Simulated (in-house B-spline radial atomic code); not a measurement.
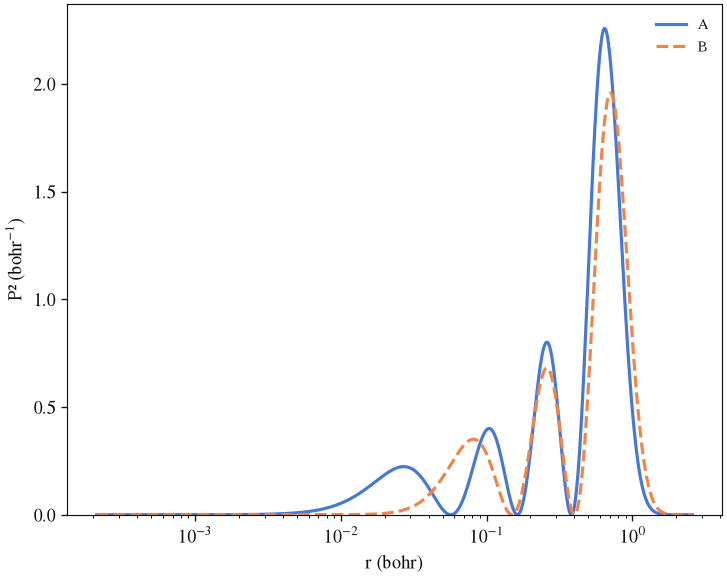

System: Am²²⁺ (Z = 95, 73 electrons), configuration [Xe] 4f14 5d5 (high spin). Level of theory: scalar-relativistic (spin-free one-electron X2C) BLYP, spin-polarised, spherical fractional occupations, Fermi nucleus, basis-set limit. Computed with an in-house B-spline radial code. Radial functions and radii carry no picture-change correction.

The plot shows the radial probability densities P² of 5p up and 5d up.

Which curve belongs to which orbital?

A is 5p up; B is 5d up. 5p up: outer maximum at 0.646 bohr, ⟨r⟩ = 0.666 bohr, 3 nodes, eigenvalue −702.6 eV; 5d up: outer maximum at 0.708 bohr, ⟨r⟩ = 0.736 bohr, 2 nodes, eigenvalue −565.9 eV.

Run time: the run behind this took 0.73 s of wall time on one thread (processor not recorded).
